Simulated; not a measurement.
WH$_{2}$OCl$_{2}$F$_{4}$: several calculations on one system

**1. Relaxation**

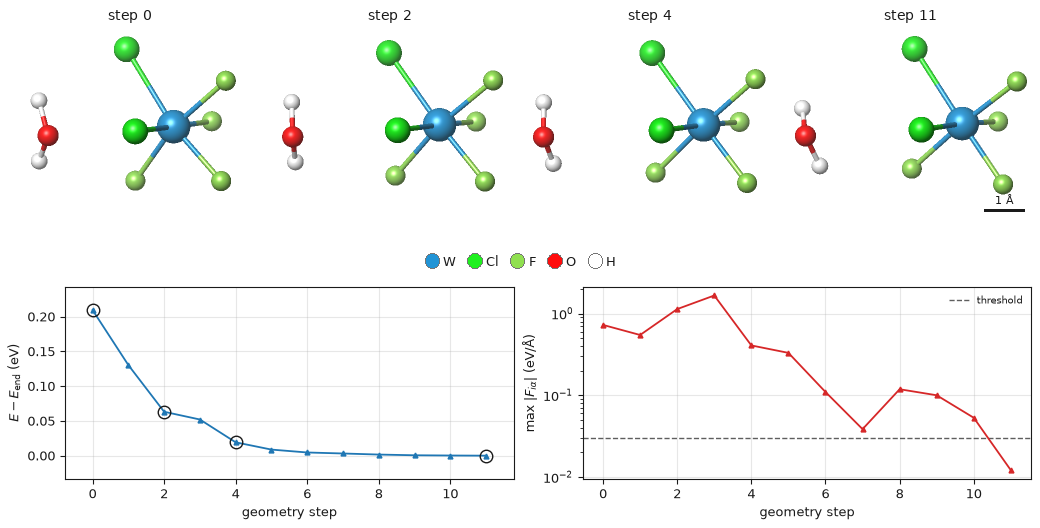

Frames of a relaxation of WH2OCl2F4, marked on the history of the run. A ball-and-stick model, seen at a tilt.

The run was meant to prepare an end point of a later path (reaction) calculation, from a guessed geometry; whether the relaxed structure still is that end point isn't judged here.

The calculation used RKS PBE/def2-SVP. Set-up: no spin polarisation; force threshold 0.03 eV/Å; at most 50 steps.

Describe the path.

The O atom moves most after the best rigid fit: 0.57 Å. By element the largest moves are O 0.57 Å, H 0.55 Å, F 0.32 Å, W 0.23 Å, Cl 0.23 Å. Some distances before and after: O–W 3.150 → 3.937 Å, Cl–W 2.369 → 2.298 Å, H–O 0.990 → 0.975 Å, F–W 1.868 → 1.875 Å. Bond angles that change, for instance: Cl–W–F 101.6° → 91.5°, F–W–F 166.5° → 175.1°, F–W–Cl 99.3° → 92.3°. The energy falls by 0.209 eV in 11 geometry steps. Largest force component: 0.73 eV/Å at the start, 0.012 eV/Å at the end. Cost: 40 s on 4 threads of Arm Neoverse V1, with other jobs on the host, peak memory 0.23 GiB. From step 0 to 2: the O atom moves most (0.39 Å), energy −0.146 eV. From step 2 to 4: the O atom moves most (0.24 Å), energy −0.044 eV. From step 4 to 11: H atoms move most (0.25 Å), energy −0.019 eV.

```tsv
step	E − E(0), eV	largest force component, eV/Å
0	0.0000	0.7268
1	-0.0791	0.5474
2	-0.1463	1.1349
3	-0.1575	1.6650
4	-0.1903	0.4079
5	-0.2007	0.3307
6	-0.2049	0.1099
7	-0.2063	0.0386
8	-0.2079	0.1188
9	-0.2089	0.1002
10	-0.2092	0.0532
11	-0.2095	0.0121
```

Limits of the set-up: the start holds two separate molecules, 2.5 Å apart at their closest, whose relative position is a soft coordinate and is computed without a dispersion correction.

**2. Relaxation**

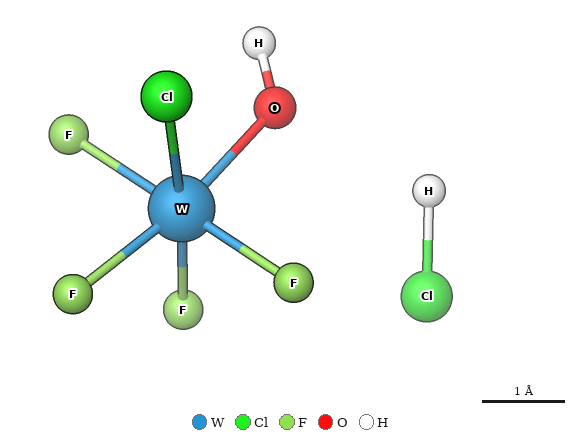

This is the input geometry for a relaxation of WH2OCl2F4. A ball-and-stick model, seen at a tilt.

The run was meant to prepare an end point of a later path (reaction) calculation, from a guessed geometry; whether the relaxed structure still is that end point isn't judged here.

Method: RKS PBE/def2-SVP.

The input:
```yaml
crystal:
  periodic: [false, false, false]
  atoms:
    - { symbol: W, position_ang: [0.297419, 0.343544, -0.298324] }
    - { symbol: Cl, position_ang: [-0.241555, -0.470616, 3.176374] }
    - { symbol: F, position_ang: [1.925346, 0.060295, -1.195978] }
    - { symbol: Cl, position_ang: [0.027478, 2.405193, -1.327944] }
    - { symbol: F, position_ang: [-1.308882, 0.603962, 0.602686] }
    - { symbol: F, position_ang: [0.394743, -1.396999, 0.373722] }
    - { symbol: F, position_ang: [-0.517956, -0.413374, -1.802178] }
    - { symbol: O, position_ang: [1.380826, 1.105392, 1.085082] }
    - { symbol: H, position_ang: [2.330482, 1.322552, 1.113579] }
    - { symbol: H, position_ang: [0.425899, 0.676451, 3.029981] }
basis:
  gaussian: { orbitals: def2-SVP }
hamiltonian:
  xc: pbe
relax:
  f_tol: 0.03
  max_steps: 50
```

Run as
```bash
dft run input.yaml --threads 4 --pin off --max-ram 5120MiB --backend cpu --events-out ev --progress --plain --runs-dir out
```

Q: What does the optimiser find from here?

A: Cl2 moves most after the best rigid fit: 1.58 Å. Largest moves by element: Cl 1.58 Å, F 0.75 Å, H 0.61 Å, O 0.52 Å, W 0.19 Å. Near-neighbour distances that change, for instance: Cl2–H10 1.335 → 1.305 Å, W1–O8 1.915 → 1.895 Å, W1–Cl4 2.320 → 2.304 Å, W1–F6 1.868 → 1.878 Å. Among the angles between lasting bonds that change: F3–W1–F5 179.3° → 176.0°, F5–W1–O8 94.8° → 91.6°, F5–W1–F6 90.1° → 87.3°. After 28 geometry steps the energy has fallen by 21.7 kJ/mol. Largest force component: 0.88 eV/Å at the start, 0.015 eV/Å at the end. The forces were under the threshold at step 22 (counted from 0), but the run went on from there.

The structure at the end:

```xyz
10

W     0.3322    0.2248   -0.4456
Cl   -0.3647    0.9289    3.9074
F     1.9566    0.4282   -1.3659
Cl   -0.2517    2.4304   -0.7644
F    -1.2146   -0.0520    0.5527
F     0.6582   -1.6185   -0.2891
F    -0.4358   -0.1798   -2.1005
O     1.3391    0.5881    1.1181
H     2.2909    0.7389    1.2765
H     0.4036    0.7474    2.8679
```

The end point in the same view:

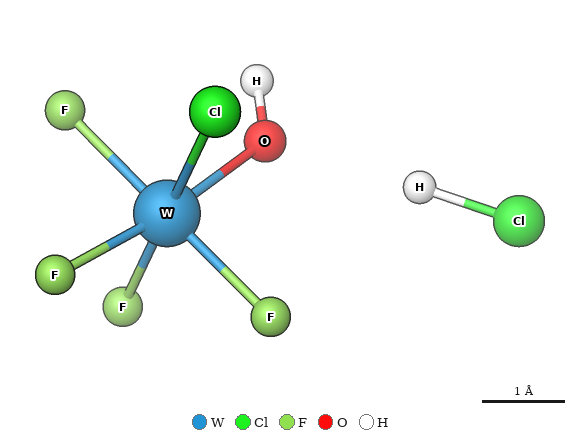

Limits of the set-up: the start holds two separate molecules, 2.2 Å apart at their closest, whose relative position is a soft coordinate and is computed without a dispersion correction.

**3. Path**

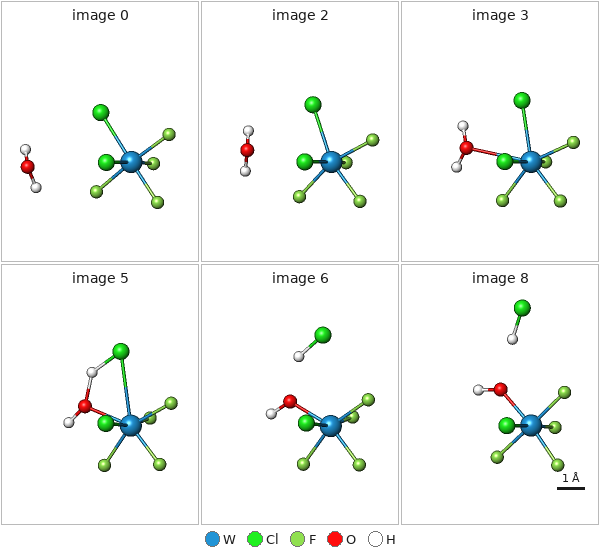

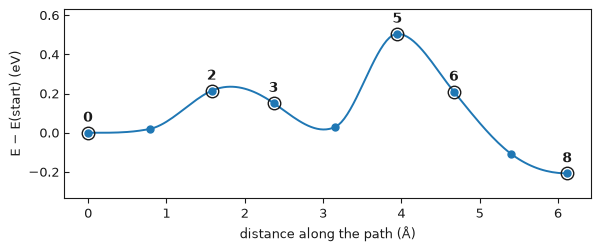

A search for the minimum-energy path of WH2OCl2F4, made up at the start of WCl₂F₄ and H2O by the nudged elastic band. Images are numbered from 0 (start) to 8 (end). A ball-and-stick model, seen at a tilt.

The calculation used RKS PBE/def2-SVP. Run with 7 movable images; climbing image; force threshold 0.03 eV/Å; iteration limit 60; starting path through a guess of the saddle point.

What happens along the path, and what is the barrier?

Answer. The energy climbs by 0.50 eV to image 5 and then falls by 0.71 eV, so the end point sits at −0.21 eV. The profile has 2 maxima (images 2, 5) with a dip at image 4 (+0.03 eV), so the process runs in steps. The path has more than one stage, and so few images may leave a stage unresolved. Breaking: H–O (0.98 → 1.99 Å), Cl–W (2.30 → 4.46 Å). Forming: Cl–H (3.18 → 1.31 Å), O–W (3.94 → 1.90 Å). The band converged in 21 iterations. The largest component of the band force went from 14 to 0.029 eV/Å. The climbing image converged on the top of the path. Its vibrational analysis gives one imaginary mode (476i cm⁻¹), as a transition state must have.

Limits of the set-up: the start holds two separate molecules, 2.3 Å apart at their closest, whose relative position is a soft coordinate and is computed without a dispersion correction.
